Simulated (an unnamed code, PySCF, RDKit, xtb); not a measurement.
# AlSiH4IO: from the formula to a structure, part 2 of 2

Task: start from the formula AlSiH4IO, draw up candidate structures, narrow them down in stages, and characterise the one that lies lowest at 1000 K.

xtb, the unnamed code and PySCF; isolated molecules. Earlier steps stand in the parts before.

**10. Last filter: a higher level**

Each finalist gets a single point at CCSD(T)/def2-SVP + MP2/def2-TZVPP - MP2/def2-SVP.

c071a, CCSD(T)/def2-SVP:

File input.yaml:

```yaml
basis:
  gaussian:
    orbitals: def2-SVP
crystal:
  periodic: [false, false, false]
  atoms:
    - symbol: Al
      position_ang: [0.356179, 1.605559, 1.750270]
    - symbol: I
      position_ang: [1.872728, 2.340357, 3.569602]
    - symbol: O
      position_ang: [-0.652566, 0.277009, 2.031623]
    - symbol: Si
      position_ang: [-1.419904, -1.016413, 2.730858]
    - symbol: H
      position_ang: [-1.430642, -2.161774, 1.777197]
    - symbol: H
      position_ang: [-2.824490, -0.643848, 3.063812]
    - symbol: H
      position_ang: [-0.715689, -1.429573, 3.979192]
    - symbol: H
      position_ang: [0.325910, 2.346270, 0.371577]
total_charge: 0
correlation:
  method: ccsd_t
  frozen_orbitals: {H: 0, O: 1, Si: 5, I: 4, Al: 5}
```

Run with:

```
$ dft run input.yaml --threads 1 --pin off --max-ram 2610MiB --events-out events.jsonl --progress --plain --runs-dir runs
```

Log, cut to the lines that bear on the results:

```text
Warning: RAYON_NUM_THREADS=1 ignored (pool sized by the plan → 1); use --threads N
Functional definition: HF
  name "HF"
[...]
989 factors; integrals over basis functions are off by at most 1.2e-3 eV
[...]
mean field -24616.25582649 eV, -904.6307161260 hartree, gradient 2.0e-6 eV, S^2 0.000000; 0 other end points of the search recorded, 0 dependent functions left out
15 core orbitals not correlated: weight in the atoms' cores, before any rotation towards them, 1.000 or more for the frozen orbitals, at most 0.000 for the correlated occupied ones
reference -24616.25582649 eV, -904.6307161260 hartree; 17, 17 occupied and 64, 64 virtual orbitals, 989 factors
second order -12.48445510 eV of doubles, -0.00000000 eV of singles
cycle   1  -13.09056971 eV  change   -6.1e-1 eV  update   9.4e-2
[...]
cycle   8  -13.55322828 eV  change    9.8e-6 eV  update   4.2e-5
perturbative correction -0.29397663 eV, -0.0108034419 hartree
Total energy: -24630.10303139 eV, -905.1395915203 hartree
```

It took 13 s on 1 thread of Arm Neoverse V1, shared host.

**11. c071a at MP2/def2-TZVPP**

input.yaml: that of step 10 with these lines changed.

```diff
@@ -1,4 +1 @@
-basis:
-  gaussian:
-    orbitals: def2-SVP
 crystal:
@@ -22,5 +19,7 @@
       position_ang: [0.325910, 2.346270, 0.371577]
-total_charge: 0
+basis:
+  gaussian:
+    orbitals: def2-TZVPP
 correlation:
-  method: ccsd_t
+  method: mp2
   frozen_orbitals: {H: 0, O: 1, Si: 5, I: 4, Al: 5}
```

Run with:

```
$ dft run input.yaml --threads 1 --pin off --max-ram 2610MiB --events-out events.jsonl --progress --plain --runs-dir runs
```

Log:

```text
Warning: RAYON_NUM_THREADS=1 ignored (pool sized by the plan → 1); use --threads N
[... 2 set-up lines as earlier in the session ...]
  exchange = exact_x
  correlation = 0
1476 factors; integrals over basis functions are off by at most 1.0e-3 eV
mean field evaluation 1: about -24620.6056 eV, gradient 4.1e1 eV
mean field evaluation 2: about -24620.7601 eV, gradient 4.2e1 eV
mean field evaluation 4: about -24624.3176 eV, gradient 3.2e0 eV
mean field evaluation 8: about -24624.3752 eV, gradient 2.8e-1 eV
mean field -24624.37541498 eV, -904.9291054992 hartree, gradient 2.2e-6 eV, S^2 0.000000; 0 other end points of the search recorded, 0 dependent functions left out
15 core orbitals not correlated: weight in the atoms' cores, before any rotation towards them, 1.000 or more for the frozen orbitals, at most 0.000 for the correlated occupied ones
reference -24624.37541498 eV, -904.9291054992 hartree; 17, 17 occupied and 189, 189 virtual orbitals, 1476 factors
second order -25.28680323 eV of doubles, -0.00000000 eV of singles
Total energy: -24649.66221820 eV, -905.8583783778 hartree
```

Wall time 10 s (1 thread of Arm Neoverse V1, shared host).

**12. c684b at CCSD(T)/def2-SVP**

File input.yaml:

```yaml
basis:
  gaussian: {orbitals: def2-SVP}
crystal:
  periodic: [false, false, false]
  atoms:
    - {symbol: Al, position_ang: [-0.665004, 0.810121, 0.349777]}
    - {symbol: I, position_ang: [-3.848484, -2.359928, 0.169048]}
    - {symbol: O, position_ang: [-1.247195, -0.471919, 1.327471]}
    - {symbol: Si, position_ang: [-2.127173, -1.751287, 1.848821]}
    - {symbol: H, position_ang: [-1.362481, 1.079263, -1.036668]}
    - {symbol: H, position_ang: [0.546216, 1.632454, 0.931776]}
    - {symbol: H, position_ang: [-1.263349, -2.945448, 2.023930]}
    - {symbol: H, position_ang: [-2.852424, -1.413750, 3.099077]}
correlation: {method: ccsd_t, frozen_orbitals: {H: 0, O: 1, Si: 5, I: 4, Al: 5}}
```

Run with:

```
$ dft run input.yaml --threads 1 --pin off --max-ram 2610MiB --events-out events.jsonl --progress --plain --runs-dir runs
```

Log, cut to the lines that bear on the results:

```text
Warning: RAYON_NUM_THREADS=1 ignored (pool sized by the plan → 1); use --threads N
[... 2 set-up lines as earlier in the session ...]
[...]
990 factors; integrals over basis functions are off by at most 1.2e-3 eV
[...]
mean field -24615.47564484 eV, -904.6020449793 hartree, gradient 1.4e-6 eV, S^2 0.000000; 0 other end points of the search recorded, 0 dependent functions left out
15 core orbitals not correlated: weight in the atoms' cores, before any rotation towards them, 1.000 or more for the frozen orbitals, at most 0.000 for the correlated occupied ones
reference -24615.47564484 eV, -904.6020449793 hartree; 17, 17 occupied and 64, 64 virtual orbitals, 990 factors
second order -12.52146165 eV of doubles, -0.00000000 eV of singles
cycle   1  -13.10756190 eV  change   -5.9e-1 eV  update   9.5e-2
[...]
cycle   9  -13.58308339 eV  change   -1.6e-5 eV  update   1.3e-5
perturbative correction -0.30171413 eV, -0.0110877896 hartree
Total energy: -24629.36044236 eV, -905.1123018765 hartree
```

Wall time 13 s (1 thread of Arm Neoverse V1, shared host).

**13. Free energies and the winner**

Energies in kcal/mol from c071a; G adds the thermal terms to the CCSD(T)/def2-SVP + MP2/def2-TZVPP - MP2/def2-SVP energy. The columns left of the relaxed level are at the tight-binding geometries.

```
label             SMILES     spin  GFN2-xTB  HF/STO-3G  r2SCAN-D4/def2-SVP  B3LYP-D3(BJ)/def2-SVP  HF/def2-SVP  MP2/def2-SVP  CCSD(T)/def2-SVP + MP2/def2-TZVPP - MP2/def2-SVP     G  share at equilibrium     T1
c071a  [SiH3][O][AlH][I]  singlet       0.0        0.0                 0.0                    0.0          0.0           0.0                                               0.0   0.0               100.0 %  0.011
c684b   [AlH2][O][SiH2]I  singlet      12.8       18.1                15.2                   15.1         18.0          17.1                                              15.8  18.0               < 0.1 %  0.011
```

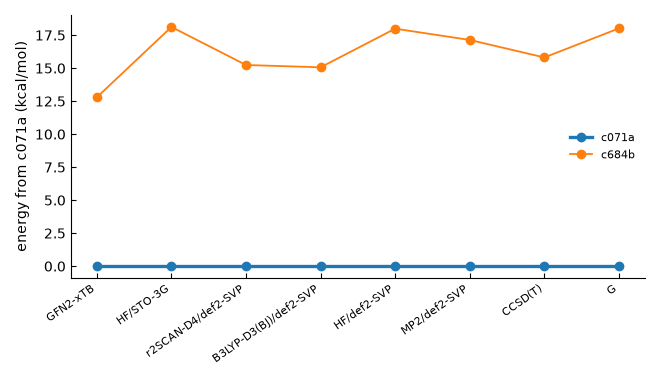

The finalists at each level, measured from c071a.

Lowest found: c071a, `[SiH3][O][AlH][I]`, a singlet of point group C1. Bond lengths: Al1–I2 2.480 Å, Al1–O3 1.692 Å, O3–Si4 1.659 Å, Si4–H5 1.490 Å, Si4–H6 1.491 Å, Si4–H7 1.492 Å, Al1–H8 1.565 Å. Angles: I2–Al1–O3 118.4°, Al1–O3–Si4 163.4°, I2–Al1–H8 121.2°, O3–Al1–H8 120.4°, O3–Si4–H5 109.4°, O3–Si4–H6 109.6°, O3–Si4–H7 110.5°, H5–Si4–H6 109.2°, H5–Si4–H7 109.0°, H6–Si4–H7 109.1°.

```xyz
8

Al    0.3562    1.6056    1.7503
I     1.8727    2.3404    3.5696
O    -0.6526    0.2770    2.0316
Si   -1.4199   -1.0164    2.7309
H    -1.4306   -2.1618    1.7772
H    -2.8245   -0.6438    3.0638
H    -0.7157   -1.4296    3.9792
H     0.3259    2.3463    0.3716
```

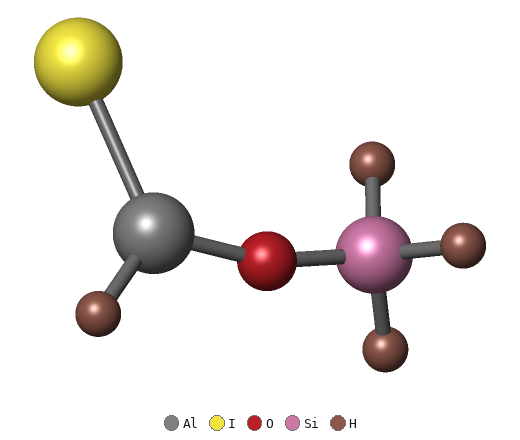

The lowest structure found, seen from a chosen angle (aluminium grey, iodine yellow, oxygen red, silicon pink, hydrogen brown).

**14. Density, orbitals and dipole (PBE0/def2-TZVPD)**

File input.yaml:

```yaml
crystal:
  periodic: [false, false, false]
  atoms:
    - symbol: Al
      position_ang: [0.356179, 1.605559, 1.750270]
    - symbol: I
      position_ang: [1.872728, 2.340357, 3.569602]
    - symbol: O
      position_ang: [-0.652566, 0.277009, 2.031623]
    - symbol: Si
      position_ang: [-1.419904, -1.016413, 2.730858]
    - symbol: H
      position_ang: [-1.430642, -2.161774, 1.777197]
    - symbol: H
      position_ang: [-2.824490, -0.643848, 3.063812]
    - symbol: H
      position_ang: [-0.715689, -1.429573, 3.979192]
    - symbol: H
      position_ang: [0.325910, 2.346270, 0.371577]
basis:
  gaussian: {orbitals: def2-TZVPD}
hamiltonian: {xc: pbe0}
output: {forces: true, orbitals: {seedname: orbitals}}
```

Run with:

```
$ dft run input.yaml --threads 1 --pin off --max-ram 2610MiB --events-out events.jsonl --progress --plain --runs-dir runs
```

Log, cut to the lines that bear on the results:

```text
Warning: RAYON_NUM_THREADS=1 ignored (pool sized by the plan → 1); use --threads N
Functional definition: PBE0
  name "PBE0"
[...]
1437 factors; their error is unknown
[...]
mean field -24684.87956599 eV, -907.1525920380 hartree, gradient 2.3e-5 eV, S^2 0.000000; 0 other end points of the search recorded, 0 dependent functions left out
[...]
reference -24684.87960604 eV, -907.1525935096 hartree; 32, 32 occupied and 189, 189 virtual orbitals, 1437 factors
Total energy: -24684.87960604 eV, -907.1525935096 hartree
Atom 0 at     0.356179     1.605559     1.750270 Å, force    -0.236615    -0.417841     0.252638 eV/Å
Atom 1 at     1.872728     2.340357     3.569602 Å, force    -0.086014    -0.036579    -0.112964 eV/Å
Atom 2 at    -0.652566     0.277009     2.031623 Å, force    -0.109593    -0.258561     0.233026 eV/Å
Atom 3 at    -1.419904    -1.016413     2.730858 Å, force     0.362769     0.575411    -0.278331 eV/Å
Atom 4 at    -1.430642    -2.161774     1.777197 Å, force     0.012479     0.091801     0.044438 eV/Å
Atom 5 at    -2.824490    -0.643848     3.063812 Å, force     0.098942    -0.002195    -0.033438 eV/Å
Atom 6 at    -0.715689    -1.429573     3.979192 Å, force    -0.041018     0.037854    -0.086875 eV/Å
Atom 7 at     0.325910     2.346270     0.371577 Å, force    -0.000951     0.010111    -0.018494 eV/Å
Dipole moment:    -0.084281    -0.032105    -0.117467 e Å
```

Wall time 19 s (1 thread of Arm Neoverse V1, shared host); peak memory 0.61 GiB.

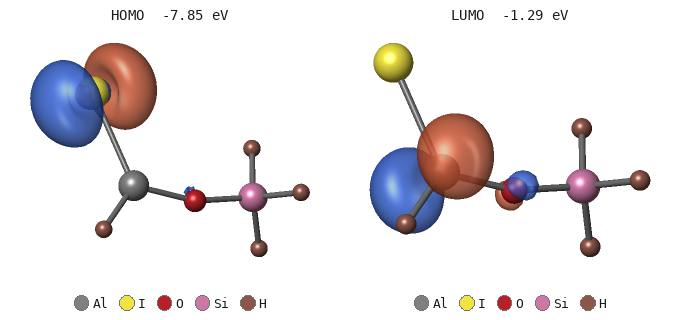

Frontier orbitals of this run, surfaces at ±0.2 Å^-3/2.

**15. Frequencies after a tight-binding relaxation (GFN2-xTB)**

File start.xyz:

```xyz
8
c071a
Al     0.356179     1.605559     1.750270
I      1.872728     2.340357     3.569602
O     -0.652566     0.277009     2.031623
Si    -1.419904    -1.016413     2.730858
H     -1.430642    -2.161774     1.777197
H     -2.824490    -0.643848     3.063812
H     -0.715689    -1.429573     3.979192
H      0.325910     2.346270     0.371577
```

Run with:

```
$ xtb start.xyz --gfn 2 --ohess tight
```

Log, cut to the lines that bear on the results:

```text
* xtb version 6.7.1
[...]
          :  # basis functions                  38          :
[...]
          :  # electrons                        24          :
[...]
          :  Hamiltonian                  GFN2-xTB          :
[...]
          :  net charge                          0          :
          :  unpaired electrons                  0          :
[...]
   *** convergence criteria satisfied after 14 iterations ***
[...]
   *** GEOMETRY OPTIMIZATION CONVERGED AFTER 13 ITERATIONS ***
[...]
   *** convergence criteria satisfied after 3 iterations ***
[...]
         ::                     SUMMARY                     ::
         :::::::::::::::::::::::::::::::::::::::::::::::::::::
         :: total energy             -12.917734288474 Eh    ::
         :: gradient norm              0.000145611654 Eh/a0 ::
         :: HOMO-LUMO gap              4.707394348617 eV    ::
         ::.................................................::
         :: SCC energy               -12.994506606128 Eh    ::
         :: -> isotropic ES            0.067670657755 Eh    ::
         :: -> anisotropic ES         -0.000781444016 Eh    ::
         :: -> anisotropic XC         -0.014206905602 Eh    ::
         :: -> dispersion             -0.005259099034 Eh    ::
         :: repulsion energy           0.076772317653 Eh    ::
         :: add. restraining           0.000000000000 Eh    ::
         :: total charge              -0.000000000000 e     ::
         :::::::::::::::::::::::::::::::::::::::::::::::::::::
[...]
        12        2.0000           -0.4258543             -11.5881 (HOMO)
        13                         -0.2528608              -6.8807 (LUMO)
[...]
     #   Z          covCN         q      C6AA      α(0)
     1  13          2.510     0.427    94.153    19.933
     2  53          0.829    -0.151   382.847    33.778
     3   8          1.504    -0.447    21.900     6.311
     4  14          3.585     0.534    97.489    18.978
     5   1          0.919    -0.081     4.944     3.478
     6   1          0.919    -0.082     4.977     3.489
     7   1          0.919    -0.076     4.795     3.425
     8   1          0.887    -0.125     6.529     3.999
[...]
          | TOTAL ENERGY              -12.917734288481 Eh   |
          | TOTAL ENTHALPY            -12.873546024972 Eh   |
          | TOTAL FREE ENERGY         -12.916392114329 Eh   |
          | GRADIENT NORM               0.000145488573 Eh/α |
[...]
```

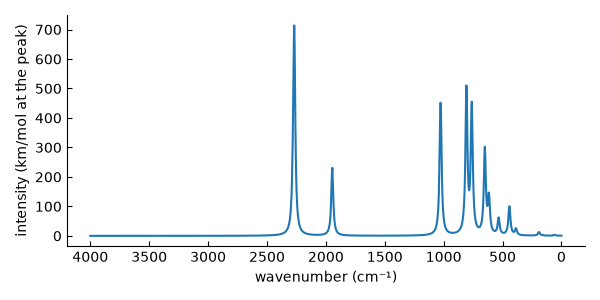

Harmonic infrared spectrum, unscaled, lines broadened by 10 cm⁻¹.

**16. Electronic excitations (TD-CAM-B3LYP/def2-SVPD)**

An in-house driver calls PySCF's response routines at TD-CAM-B3LYP/def2-SVPD; it has no typed input.

Log:

```text
coarse grid: 35864 points
cycle   1  E = -905.4394572362  dE = -2.992e+01  |g| = 2.982e+00  |ddm| = 1.025e+01
cycle   2  E = -902.8575627799  dE =  2.582e+00  |g| = 3.052e+00  |ddm| = 1.712e+01
cycle   3  E = -906.8341283938  dE = -3.977e+00  |g| = 7.987e-01  |ddm| = 1.523e+01
cycle   4  E = -907.1331169194  dE = -2.990e-01  |g| = 3.663e-01  |ddm| = 2.582e+00
cycle   5  E = -907.1552387202  dE = -2.212e-02  |g| = 2.261e-01  |ddm| = 7.520e-01
cycle   6  E = -907.1647795733  dE = -9.541e-03  |g| = 3.721e-02  |ddm| = 3.049e-01
cycle   7  E = -907.1651578927  dE = -3.783e-04  |g| = 9.151e-03  |ddm| = 9.596e-02
cycle   8  E = -907.1651999738  dE = -4.208e-05  |g| = 1.821e-03  |ddm| = 3.019e-02
cycle   9  E = -907.1652014213  dE = -1.447e-06  |g| = 4.128e-04  |ddm| = 6.718e-03
final grid: 70560 points
cycle  10  E = -907.1652342457  dE = -1.007e-07  |g| = 2.668e-04  |ddm| = 2.575e-03
cycle  11  E = -907.1652342503  dE = -4.545e-09  |g| = 3.104e-04  |ddm| = 7.794e-04
cycle  12  E = -907.1652342689  dE = -1.861e-08  |g| = 5.220e-05  |ddm| = 3.791e-04
cycle  13  E = -907.1652342697  dE = -8.563e-10  |g| = 1.181e-05  |ddm| = 1.263e-04
converged SCF energy = -907.1652342697

Static polarisability (au): isotropic 90.124, principal 76.093 87.654 106.625

Singlet excitations
state   eV       nm        f      main configurations
  1   5.4943    225.7   0.00016   H->L 0.97
  2   5.9009    210.1   0.03017   H->L+1 0.59, H-1->L 0.31
  3   5.9757    207.5   0.05253   H-1->L 0.60, H->L+1 0.27
  4   6.0489    205.0   0.03855   H-1->L+1 0.84, H-1->L+2 0.10
  5   6.2644    197.9   0.00564   H-2->L 0.90
  6   7.0364    176.2   0.09540   H-2->L+1 0.76
  7   7.2960    169.9   0.02916   H->L+2 0.61, H->L+11 0.09, H->L+1 0.08
  8   7.3025    169.8   0.00050   H-3->L+1 0.45, H-1->L+2 0.20

Triplet excitations (Tamm-Dancoff, eV): 5.3659 5.3722 5.5688
```

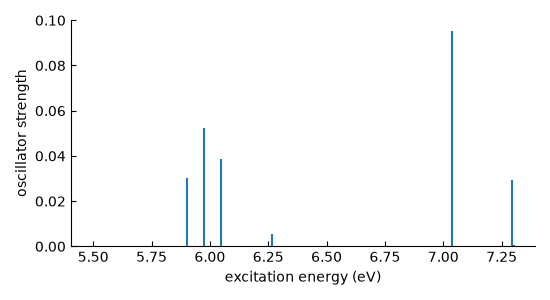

Vertical excitations as sticks.

The roots found:

```
excited state  energy (eV)  strength
            1        5.494    0.0002
            2        5.901    0.0302
            3        5.976    0.0525
            4        6.049    0.0386
            5        6.264    0.0056
            6        7.036    0.0954
            7        7.296    0.0292
            8        7.303    0.0005
```

**17. The cation at the same geometry (PBE0/def2-TZVPD)**

input.yaml: that of step 14 with these lines changed.

```diff
@@ -21,3 +21,4 @@
   gaussian: {orbitals: def2-TZVPD}
+magnetization: {spin_polarized: true, initial_magnetization: 1}
 hamiltonian: {xc: pbe0}
-output: {forces: true, orbitals: {seedname: orbitals}}
+total_charge: 1
```

Run with:

```
$ dft run input.yaml --threads 1 --pin off --max-ram 2610MiB --events-out events.jsonl --progress --plain --runs-dir runs
```

Log:

```text
Warning: RAYON_NUM_THREADS=1 ignored (pool sized by the plan → 1); use --threads N
[... 2 set-up lines as earlier in the session ...]
  parameter a = 0.25
  parameter kappa = 0.804
  parameter beta = 0.06672455060314922
  exchange = (1 - a)*pbe_x(kappa = kappa, mu = beta*pi^2/3) + a*exact_x
  correlation = pbe_c(beta = beta)
1437 factors; their error is unknown
mean field evaluation 1: about -24661.3106 eV, gradient 6.1e1 eV
mean field evaluation 2: about -24510.1770 eV, gradient 1.5e2 eV
mean field evaluation 4: about -24670.5856 eV, gradient 1.9e1 eV
mean field evaluation 8: about -24674.6706 eV, gradient 9.5e-1 eV
mean field evaluation 16: about -24674.9513 eV, gradient 4.6e-1 eV
mean field evaluation 32: about -24674.9524 eV, gradient 8.4e-4 eV
mean field evaluation 64: about -24674.9359 eV, gradient 1.3e0 eV
mean field -24674.95241601 eV, -906.7877760050 hartree, gradient 8.7e-6 eV, S^2 0.755084; 6 other end points of the search recorded, 0 dependent functions left out
reference -24674.95245333 eV, -906.7877773766 hartree; 32, 31 occupied and 189, 190 virtual orbitals, 1437 factors
Total energy: -24674.95245333 eV, -906.7877773766 hartree
```

Run time: 2.3 min. Hardware: 1 thread of Arm Neoverse V1, shared host; peak memory 1.1 GiB.

Difference from the parent: 9.93 eV.

**18. The anion at the same geometry (PBE0/def2-TZVPD)**

File input.yaml:

```yaml
crystal:
  periodic: [false, false, false]
  atoms:
    - {symbol: Al, position_ang: [0.356179, 1.605559, 1.750270]}
    - {symbol: I, position_ang: [1.872728, 2.340357, 3.569602]}
    - {symbol: O, position_ang: [-0.652566, 0.277009, 2.031623]}
    - {symbol: Si, position_ang: [-1.419904, -1.016413, 2.730858]}
    - {symbol: H, position_ang: [-1.430642, -2.161774, 1.777197]}
    - {symbol: H, position_ang: [-2.824490, -0.643848, 3.063812]}
    - {symbol: H, position_ang: [-0.715689, -1.429573, 3.979192]}
    - {symbol: H, position_ang: [0.325910, 2.346270, 0.371577]}
basis:
  gaussian:
    orbitals: def2-TZVPD
total_charge: -1
magnetization:
  spin_polarized: true
  initial_magnetization: 1
hamiltonian:
  xc: pbe0
scf:
  lower_state_search: "off"
```

Run with:

```
$ dft run input.yaml --threads 1 --pin off --max-ram 2610MiB --events-out events.jsonl --progress --plain --runs-dir runs
```

Log, cut to the lines that bear on the results:

```text
Warning: RAYON_NUM_THREADS=1 ignored (pool sized by the plan → 1); use --threads N
[... 2 set-up lines as earlier in the session ...]
[...]
1437 factors; their error is unknown
[...]
mean field -24684.80543898 eV, -907.1498679205 hartree, gradient 2.0e-6 eV, S^2 0.755922; 0 other end points of the search recorded, 0 dependent functions left out
reference -24684.80549307 eV, -907.1498699080 hartree; 33, 32 occupied and 188, 189 virtual orbitals, 1437 factors
Total energy: -24684.80549307 eV, -907.1498699080 hartree
Checks for a lower state left out: stability, starts, cluster_reference, orbital_swaps, neighbouring_geometries, increment
```

It took 37 s on 1 thread of Arm Neoverse V1, shared host; peak memory 0.76 GiB.

Parent less the species with the added electron: -0.07 eV. The extra electron isn't bound at this geometry, so the number measures the basis, not the molecule.

**19. The triplet at the same geometry (PBE0/def2-TZVPD)**

input.yaml: that of step 18 with these lines changed.

```diff
@@ -12,11 +12,4 @@
 basis:
-  gaussian:
-    orbitals: def2-TZVPD
-total_charge: -1
-magnetization:
-  spin_polarized: true
-  initial_magnetization: 1
-hamiltonian:
-  xc: pbe0
-scf:
-  lower_state_search: "off"
+  gaussian: {orbitals: def2-TZVPD}
+magnetization: {spin_polarized: true, initial_magnetization: 2}
+hamiltonian: {xc: {name: PBE0}}
```

Run with:

```
$ dft run input.yaml --threads 1 --pin off --max-ram 2610MiB --events-out events.jsonl --progress --plain --runs-dir runs
```

Log:

```text
Warning: RAYON_NUM_THREADS=1 ignored (pool sized by the plan → 1); use --threads N
[... 7 set-up lines as earlier in the session ...]
1437 factors; their error is unknown
mean field evaluation 1: about -24669.2580 eV, gradient 4.6e1 eV
mean field evaluation 2: about -24527.5943 eV, gradient 1.4e2 eV
mean field evaluation 4: about -24678.8266 eV, gradient 6.4e0 eV
mean field evaluation 8: about -24679.0364 eV, gradient 2.4e-1 eV
mean field evaluation 16: about -24679.2964 eV, gradient 5.2e-2 eV
mean field evaluation 32: about -24679.5725 eV, gradient 1.5e-1 eV
mean field evaluation 64: about -24679.5538 eV, gradient 1.5e0 eV
```

Wall time 5 min (1 thread of Arm Neoverse V1, shared host).

Time ran out before the run finished.

**20. Outcome**

What follows sums up all 2 parts.

| quantity | value |
| --- | --- |
| lowest structure found | [SiH3][O][AlH][I], singlet, C1 |
| next finalist | [AlH2][O][SiH2]I, singlet, 18.0 kcal/mol higher in G |
| share at equilibrium, among the finalists | 100.0 % |
| funnel | 39 starts, 34 minima at GFN2-xTB, 7 screening runs, 1 rescued, 3 relaxed, 2 ranked |
| harmonic wavenumbers, lowest and highest (B3LYP-D3(BJ)/def2-SVP) | 13 and 2232 cm⁻¹ |
| rotational constants, same geometry | 0.2192, 0.02431, 0.02206 cm⁻¹ |
| dipole moment (PBE0/def2-TZVPD) | 0.71 D |
| HOMO energy (PBE0/def2-TZVPD) | -7.85 eV |
| LUMO energy (PBE0/def2-TZVPD) | -1.29 eV |
| HOMO–LUMO gap (PBE0/def2-TZVPD) | 6.56 eV |
| lowest excitation (TD-CAM-B3LYP/def2-SVPD) | 5.49 eV (f = 0.000) |
| lowest triplet excitation, same level, Tamm-Dancoff | 5.37 eV |
| vertical ionisation energy | 9.93 eV |
| vertical electron affinity | -0.07 eV (unbound: the value depends on the basis) |

What this shows: The search ends on `[SiH3][O][AlH][I]`. Among the finalists first place is clear (18.0 kcal/mol); structures outside the list aren't covered. GFN2-xTB, HF/STO-3G, r2SCAN-D4/def2-SVP, B3LYP-D3(BJ)/def2-SVP, HF/def2-SVP and MP2/def2-SVP already put its bonding pattern lowest among the structures in one piece. Spin-orbit coupling, which matters for elements this heavy, is left out. The search is not exhaustive (a finite list of starts, one conformer a finalist), so a lower isomer can't be ruled out. Patterns outside the rules of the enumeration were met only by chance. The lowest isomer need not be the one that is made and kept in a bottle, which depends on barriers.
